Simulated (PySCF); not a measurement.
**C$_{5}$H$_{6}$, SMILES `C=C=C=CC`: what the electrons do**

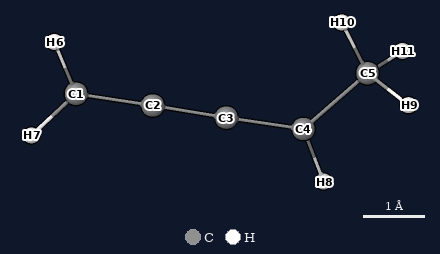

The molecule, with its atoms numbered as below. No frequency check shows the geometry to be a minimum.

Cartesian coordinates (Å):

```
C1      -2.5865    0.2240    0.0001
C2      -1.3057   -0.0400   -0.0001
C3      -0.0769   -0.3111   -0.0001
C4       1.2088   -0.5686   -0.0001
C5       2.2727    0.4802   -0.0001
H6      -2.9523    1.2384   -0.0002
H7      -3.3249   -0.5621    0.0007
H8       1.5503   -1.5973    0.0001
H9       2.9067    0.3687    0.8811
H10      1.8384    1.4768   -0.0004
H11      2.9074    0.3684   -0.8791
```

Part 1: Bonding charge

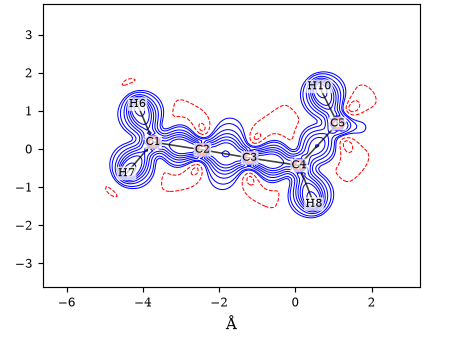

Deformation density (molecule less spherical, spin-averaged free atoms) in a plane through 9 of the atoms; contours at ±0.05 to ±0.8 e/Å³; solid blue lines: gain, dashed red lines: loss.

Computed with PySCF, M06-2X/def2-TZVP, geometry: GFN2-xTB.

Describe the bonding that the map shows.

Answer. C2–C3: +0.82 e/Å³ at the bond critical point (bond length 1.26 Å, Mayer order 2.0). C4–H8: +0.76 e/Å³ at the bond critical point (bond length 1.08 Å, Mayer order 0.9). C1–H6: +0.76 e/Å³ at the bond critical point (bond length 1.08 Å, Mayer order 0.9). C1–H7: +0.76 e/Å³ at the bond critical point (bond length 1.08 Å, Mayer order 0.9). C3–C4: +0.75 e/Å³ at the bond critical point (bond length 1.31 Å, Mayer order 1.8). C1–C2: +0.74 e/Å³ at the bond critical point (bond length 1.31 Å, Mayer order 1.8). C5–H10: +0.74 e/Å³ at the bond critical point (bond length 1.09 Å, Mayer order 1.0). C4–C5: +0.50 e/Å³ at the bond critical point (bond length 1.49 Å, Mayer order 0.9). In all, 2.6 electrons gather in the regions of gain relative to the promolecule.

Where do the Hirshfeld charges lie?

Answer. The highest Hirshfeld charge is on H8 (+0.06 e), the lowest on C5 (−0.12 e).

Part 2: Bond critical points

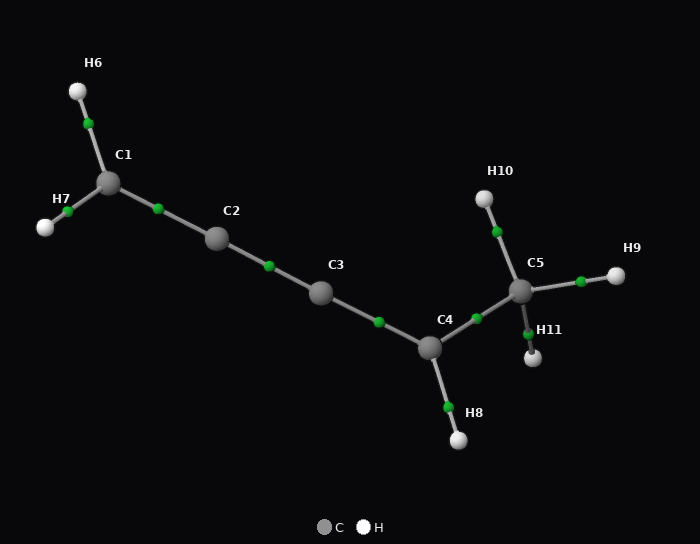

Molecular graph of the electron density (QTAIM): bond paths, bond critical points (green), ring points (magenta, if any); weak paths are dashed.

How many critical points of each kind are there, and does the count close?

Answer. 11 nuclei, 10 bond, 0 ring and 0 cage critical points: 11 − 10 + 0 − 0 = 1, as the Poincaré–Hopf relation requires.

What does the calculation give at each kind of bond critical point?

Answer.
```
            bond  length (Å)  ρ (a.u.)  ∇²ρ (a.u.)     ε  H (a.u.)
           C2–C3       1.258     0.384       −1.19  0.32    −0.510
           C1–C2       1.308     0.356       −1.12  0.28    −0.450
           C3–C4       1.311     0.355       −1.11  0.29    −0.441
           C1–H6       1.078     0.284       −1.01  0.01    −0.291
           C1–H7       1.078     0.284       −1.01  0.01    −0.291
           C4–H8       1.084     0.284       −1.00  0.01    −0.288
          C5–H10       1.087     0.281       −0.97  0.01    −0.283
C5–H11 (2 alike)       1.090     0.277       −0.94  0.01    −0.278
           C4–C5       1.494     0.257       −0.67  0.03    −0.232
```

What kind of interaction is C5–H10?

Answer. Shared-shell (covalent): ρ = 0.281, ∇²ρ = −0.97, H = −0.283 a.u.

Part 3: Local ionisation energy

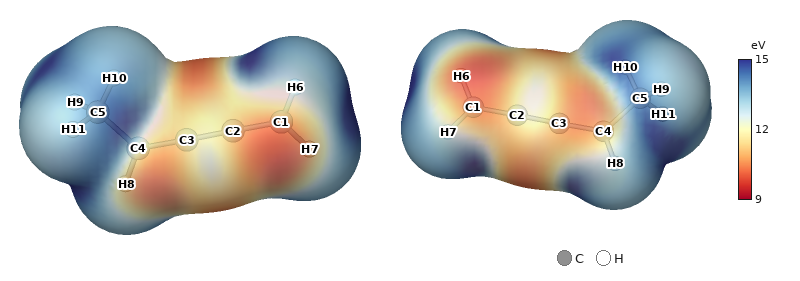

Average local ionisation energy on the surface of electron density 0.001 a.u. (back view left, front view right).

Where are the most loosely bound electrons on this surface?

Answer. The lowest value is 9.7 eV, over C1, off the plane of its three bonds (2.0 Å), and at like points elsewhere. Further minima include 10.1 eV, off the C3–C4 bond (2.1 to 2.2 Å from its atoms), and at like points elsewhere. For comparison, the highest occupied orbital lies at −7.8 eV.

What volume does the surface enclose, and what is the dipole moment?

Answer. About 111 Å³; the dipole moment is 0.7 D.

Part 4: In an electric field

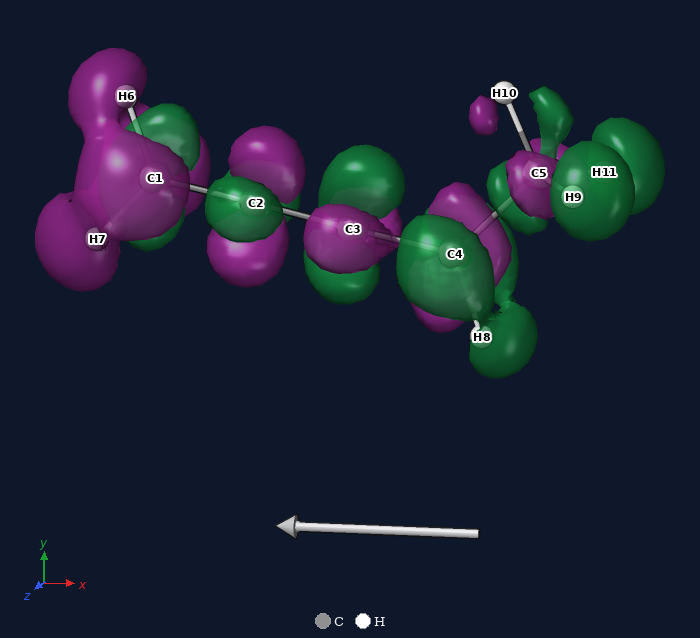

Change of the electron density in a uniform field of 0.21 V/Å along −x (arrow), surfaces at ±0.003 e/Å³ (green: gain, purple: loss).

PySCF calculation, B3LYP/def2-TZVP, gas phase; geometry: GFN2-xTB. A basis without diffuse functions makes polarisabilities too small.

The field was applied in both directions; the picture shows the one opposite to the script's first.

What dipole is induced, and what polarisability does it imply?

Answer. The induced dipole is 1.31 D (along the field); α along this axis, from the fields in both directions, is 128 bohr³ (19.0 Å³).

Part 5: Localised orbitals

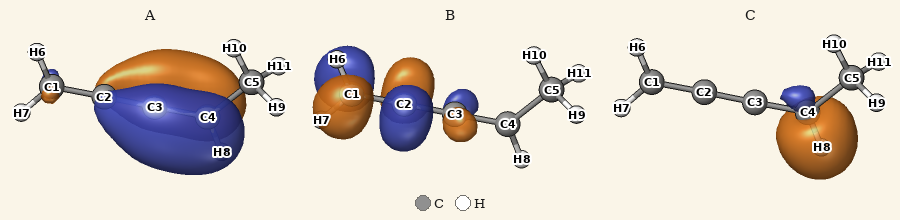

Intrinsic bond orbitals (IBO), occupied and valence-virtual; each surface holds about 85 % of the orbital's density. Energies are diagonal elements of the Fock matrix.

Level of theory: ωB97X/def2-SVPD (PySCF), at a geometry from GFN2-xTB.

What does each orbital represent in a Lewis picture?

Answer. By panel:
- A: π bond C3–C4 (C3 49 %, C4 46 %, C2 3 %; −11.0 eV)
- B: π* orbital C2–C1 (C2 50 %, C1 45 %, C3 3 %; 5.2 eV)
- C: σ bond C4–H8 (C4 58 %, H8 41 %; −16.7 eV)

How do all the valence pairs divide up?

Answer. 13 pairs: 10 σ bonds and 3 two-centre π bonds.

Time and hardware: 3 timed runs behind this (inputs of 11 atoms) took 20 to 64 s of wall time each, on one thread of Arm Neoverse V1. The hosts were shared with other jobs.
